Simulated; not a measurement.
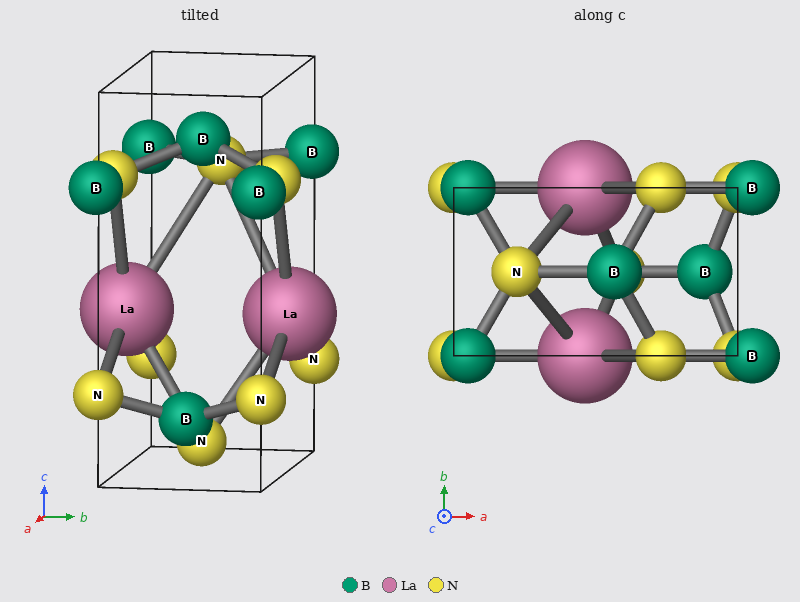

A ball-and-stick rendering, viewed slightly off an axis and along the c axis. The conventional unit cell is drawn as a box.

LaB$_{3}$N$_{4}$, space group Pm (No. 6), a = 4.513 Å, b = 2.668 Å, c = 6.415 Å, α = 90.00°, β = 90.63°, γ = 90.00°. Its origin is a structure type filled with these elements by a generator (whether the compound takes this form wasn't checked). Earlier steps of the study, as a rule a relaxation of our own, may have changed the cell and positions, so they can lie some per cent off the listed ones. The program was used for an electronic-structure calculation on it.

This one geometry was computed with an electronic-structure code (DFT, plane waves, PAW) at three levels of theory: r2SCAN, PBE and PBE with spin-orbit coupling. It was relaxed beforehand with r2SCAN.

**Which level gives the highest pressure at this volume, and what does that say about its equilibrium volume?**

Highest: PBE (2.3 GPa) and PBE with spin-orbit coupling (2.3 GPa), which points to the largest equilibrium volume. Lowest, with the smallest volume: r2SCAN (-0.1 GPa). Levels within 0.5 GPa of each other can't be told apart.

**How does the band gap change with the level of theory?**

All levels give a metal.

**Collect the results in a table.**

| level | cutoff (eV) | k-mesh of the run's cell | gap (eV) | pressure (GPa) |
| --- | --- | --- | --- | --- |
| r2SCAN | 500 | 6×10×4 | metal | -0.1 |
| PBE | 420 | 6×10×4 | metal | 2.3 |
| PBE with spin-orbit coupling | 420 | 6×10×4 | metal | 2.3 |

Gaps are taken on the k-mesh, the band path or extra points of each run.

Time and hardware: 3 timed runs behind this (inputs of 8 atoms) took 9.9 to 61 s of wall time each, on 4 threads of Arm Neoverse V2. Among them: PBE band structure, 9.9 s; r2SCAN single point, 14 s. Launch command: `dft run input.yaml --threads 4 --pin off --max-ram 6451MiB --backend cpu --events-out ev --progress --plain --runs-dir out`. This isn't a like-for-like benchmark. The hosts were shared, and the program was a development build.
